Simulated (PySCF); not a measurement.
## C$_{2}$H$_{2}$AlNa: geometry relaxation

C$_{2}$H$_{2}$AlNa, computed with RKS PBE0-D4/def2-TZVP, density fitting (PySCF 2.14.0).

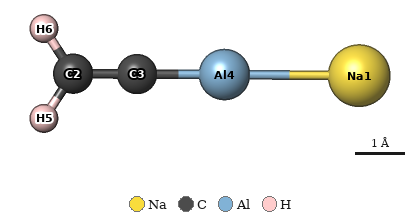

Fig. 1: The input geometry (ball-and-stick view, seen on its broad side; atoms are numbered from 1 in the order of the input). Sticks mark near contacts.

**Input**
```python
import json, numpy as np
from pyscf import gto, scf, dft, mp, cc
EV, BOHR = 27.211386245988, 0.529177210903
mol = gto.M(atom="""
Na -1.907678 -3.896362 -1.575090
C 0.553163 1.136509 0.463735
C 0.002569 0.012149 0.008526
Al -0.750707 -1.525261 -0.611551
H 1.193094 1.799853 -0.162833
H 0.415429 1.502516 1.507262
""", basis="def2-tzvp", charge=0, spin=0, max_memory=4335, verbose=0)
def mean_field(mol, dm=None):
    mf = dft.RKS(mol, xc="pbe0").density_fit()
    mf.conv_tol = 1e-9; mf.grids.level = 4
    mf.kernel(dm0=dm)
    if not mf.converged: mf = mf.newton().run(mf.mo_coeff, mf.mo_occ)
    assert mf.converged
    return mf
def d4(mol):
    from pyscf.dispersion.dftd4 import DFTD4Dispersion
    real = gto.M(atom=[(mol.atom_pure_symbol(i), mol.atom_coord(i)) for i in range(6)], unit='B', charge=mol.charge, spin=None, basis='def2-svp', verbose=0)
    r = DFTD4Dispersion(real, xc="pbe0", atm=True).get_dispersion(grad=True); return r["energy"], r["gradient"]
def energy_and_gradient(mol, dm=None):
    mf = mean_field(mol, dm); e, g = d4(mol)
    return mf, (mf.e_tot + e) * EV, (mf.nuc_grad_method().kernel()[:6] + g) * EV / BOHR
out = {}
# rational-function steps on a BFGS-updated Hessian; the first Hessian (eV/A^2) comes from GFN2-xTB
H = np.load("h0.npy"); x = mol.atom_coords(unit="A").ravel(); dm = old = None; trust = 0.2; steps = []
for it in range(90):
    mol.set_geom_(x.reshape(-1, 3), unit="A"); mf, e, g = energy_and_gradient(mol, dm); g = g.ravel(); dm = mf.make_rdm1()
    print(f"relax step {it + 1}: E = {e:.6f} eV, largest force component {abs(g).max():.4f} eV/A", flush=True); steps.append([e, x.reshape(-1, 3).tolist(), (-g).reshape(-1, 3).tolist()])
    if abs(g).max() < 0.008: out['converged'] = True; break
    if old is not None:
        s, z = x - old[0], g - old[1]
        if s @ z > 1e-8: H = H + np.outer(z, z) / (s @ z) - np.outer(H @ s, H @ s) / (s @ H @ s)
        trust = max(0.03, trust / 2) if e > old[2] + 1e-4 else min(0.35, trust * 1.3)
    w, V = np.linalg.eigh(H); w = np.maximum(abs(w), 0.08); f = V.T @ g; M = np.diag(np.append(w, 0.0)); M[-1, :-1] = M[:-1, -1] = f
    dx = V @ (-f / (w - np.linalg.eigvalsh(M)[0])); big = np.linalg.norm(dx.reshape(-1, 3), axis=1).max(); dx *= min(1, trust / big)
    old = (x, g, e); x = x + dx
out.update(energy=e, forces=steps[-1][2], positions=steps[-1][1], steps=steps)
out['s2'] = mf.spin_square()[0]; out['nelec'] = mol.nelec
print(f"Total energy {out['energy']:.6f} eV, <S^2> {out['s2']:.4f}")
json.dump(out, open("out.json", "w"), default=float)
```

Hardware: 2 threads of AMD EPYC, 23 GiB of memory available, shared host.

Launch command:
```bash
OMP_NUM_THREADS=2 python run.py
```

**Output**
```
relax step 1: E = -13109.338743 eV, largest force component 0.5591 eV/A
relax step 2: E = -13109.352816 eV, largest force component 0.2347 eV/A
relax step 3: E = -13109.355663 eV, largest force component 0.3611 eV/A
relax step 4: E = -13109.365261 eV, largest force component 0.0878 eV/A
relax step 5: E = -13109.365732 eV, largest force component 0.0145 eV/A
relax step 6: E = -13109.365752 eV, largest force component 0.0041 eV/A
```

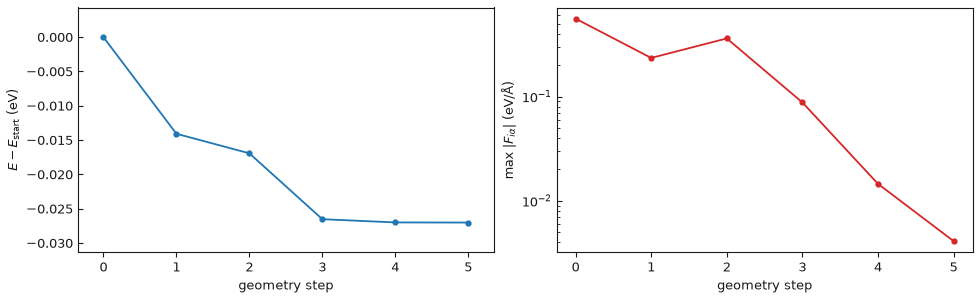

Fig. 2: Progress of the relaxation, step by step (the first geometry is step 0 here and step 1 in the log).

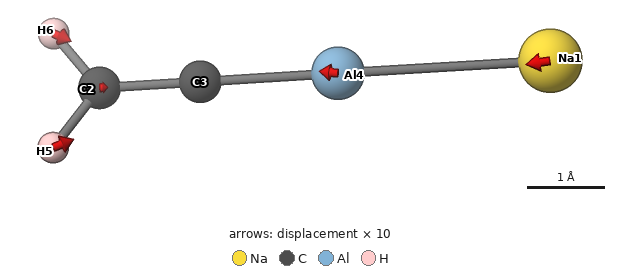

Fig. 3: The starting structure with the displacements as red arrows, magnified 10 times (ball-and-stick view, seen at a tilt). The two geometries are laid on each other by the best rigid fit. The largest move after the best rigid fit is that of Na1, 0.034 Å. By element the largest moves are Na 0.034 Å, H 0.031 Å, Al 0.027 Å, C 0.012 Å. Among the contacts that change: C3–Al4 1.821 → 1.800 Å, C2–H5 1.115 → 1.095 Å, C2–C3 1.332 → 1.315 Å, Na1–Al4 2.809 → 2.801 Å. After 5 geometry steps the energy has fallen by 0.027 eV. The largest force component goes from 0.56 to 0.0041 eV/Å. (Atoms are counted from 1 in the order of the input.)

```
Total energy -13109.365752 eV, <S^2> 0.0000
```

**Trajectory as extended XYZ (Å, eV, eV/Å), 6 frames, from step=1 to step=6**
```
6
Properties=species:S:1:pos:R:3:forces:R:3 step=1 energy=-13109.33874
Na   -1.9077   -3.8964   -1.5751    0.0101   0.0210   0.0082
C     0.5532    1.1365    0.4637   -0.1582  -0.3075  -0.1226
C     0.0026    0.0121    0.0085    0.2413   0.4869   0.1931
Al   -0.7507   -1.5253   -0.6116    0.2030   0.4142   0.1682
H     1.1931    1.7999   -0.1628   -0.3532  -0.3879   0.3126
H     0.4154    1.5025    1.5073    0.0567  -0.2264  -0.5591
6
Properties=species:S:1:pos:R:3:forces:R:3 step=2 energy=-13109.35282
Na   -1.8622   -3.8025   -1.5375   -0.1144  -0.2347  -0.0960
C     0.5408    1.1130    0.4546   -0.0112  -0.0274  -0.0154
C    -0.0015    0.0042    0.0054    0.0599   0.1248   0.0524
Al   -0.7423   -1.5073   -0.6028    0.0001   0.0016   0.0027
H     1.1670    1.7572   -0.1654    0.0725   0.0839  -0.0558
H     0.4030    1.4665    1.4780   -0.0070   0.0520   0.1124
6
Properties=species:S:1:pos:R:3:forces:R:3 step=3 energy=-13109.35566
Na   -1.9151   -3.9091   -1.5810    0.0746   0.1522   0.0615
C     0.5517    1.1361    0.4641    0.0094   0.0114   0.0017
C     0.0111    0.0304    0.0165   -0.1782  -0.3611  -0.1439
Al   -0.7348   -1.4916   -0.5947   -0.0539  -0.1085  -0.0426
H     1.1749    1.7775   -0.1519    0.1871   0.1978  -0.1788
H     0.4159    1.4893    1.4819   -0.0392   0.1084   0.3024
6
Properties=species:S:1:pos:R:3:forces:R:3 step=4 energy=-13109.36526
Na   -1.8984   -3.8752   -1.5668    0.0115   0.0235   0.0093
C     0.5484    1.1290    0.4607    0.0124   0.0282   0.0147
C     0.0040    0.0177    0.0128    0.0143   0.0257   0.0058
Al   -0.7423   -1.5041   -0.5979    0.0062   0.0140   0.0075
H     1.1787    1.7787   -0.1613   -0.0551  -0.0588   0.0509
H     0.4124    1.4884    1.4896    0.0106  -0.0324  -0.0878
6
Properties=species:S:1:pos:R:3:forces:R:3 step=5 energy=-13109.36573
Na   -1.8934   -3.8639   -1.5623   -0.0031  -0.0067  -0.0034
C     0.5471    1.1275    0.4609   -0.0050  -0.0131  -0.0097
C     0.0035    0.0171    0.0123    0.0068   0.0145   0.0067
Al   -0.7424   -1.5029   -0.5967   -0.0027  -0.0038   0.0008
H     1.1755    1.7746   -0.1601    0.0055   0.0069  -0.0031
H     0.4110    1.4852    1.4869   -0.0017   0.0023   0.0091
6
Properties=species:S:1:pos:R:3:forces:R:3 step=6 energy=-13109.36575
Na   -1.8945   -3.8654   -1.5634    0.0003   0.0003  -0.0004
C     0.5473    1.1284    0.4612    0.0002   0.0015   0.0022
C     0.0031    0.0179    0.0139    0.0008  -0.0009  -0.0041
Al   -0.7434   -1.5027   -0.5944   -0.0015  -0.0010   0.0023
H     1.1757    1.7754   -0.1602    0.0002   0.0002  -0.0002
H     0.4116    1.4867    1.4874   -0.0001   0.0002   0.0005
```

**Key numbers**

```json
{"quantity": "outcome", "value": "converged"}
{"quantity": "total energy", "value": "−13109.3658 eV"}
{"quantity": "largest force (length of the vector) at the end", "value": "0.004 eV/Å"}
{"quantity": "wall time", "value": "25 s (CPU time 47 s)"}
{"quantity": "peak memory", "value": "1.3 GiB"}
```
